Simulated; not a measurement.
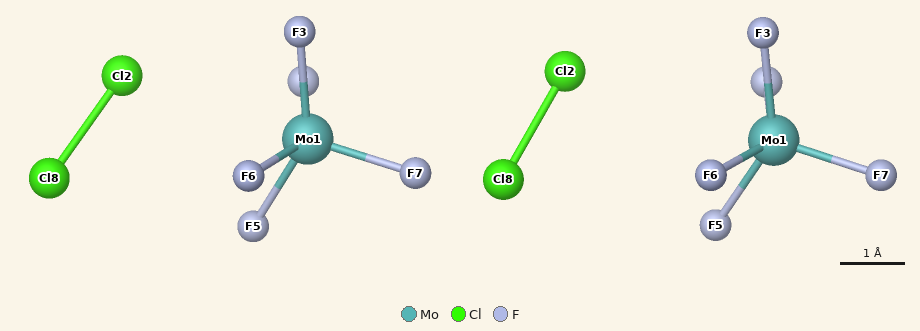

Two geometries of MoCl₂F₅ (multiplicity 2), drawn at one scale. One is the start of a relaxation, the other its converged end. A ball-and-stick model, seen at a tilt.

Level of theory: UKS PBE/def2-SVP. Settings: collinear spin; force threshold 0.03 eV/Å; at most 50 steps.

Q: Which geometry has the lower energy?

A: The left one is the relaxed one. The run was meant to prepare an end point of a later path (reaction) calculation, from a guessed geometry; whether the relaxed structure still is that end point isn't judged here. After 4 accepted moves (5 points after the start) the energy has fallen by 2.02 kJ/mol. Largest force component: 0.14 eV/Å at the start, 0.018 eV/Å at the end. The line search rejected the trial step at point 3 of the run, counted from 0. A Cl atom moves most after the best rigid fit: 0.28 Å. By element the largest moves are Cl 0.28 Å, F 0.10 Å, Mo 0.10 Å. Among the contacts that change: Cl–Mo 3.508 → 3.135 Å, Cl–Cl 2.045 → 2.055 Å, F–Mo 1.863 → 1.867 Å. Bond angles that change, for instance: F–Mo–F 143.2° → 146.8°, F–Mo–F 143.8° → 147.2°. Cost: 25 s on 4 threads of Intel(R) Xeon(R) Platinum 8488C (Sapphire Rapids), with other jobs on the host, peak memory 0.42 GiB.

Limits of the set-up: the start holds two separate molecules, 3.4 Å apart at their closest, whose relative position is a soft coordinate and is computed without a dispersion correction.
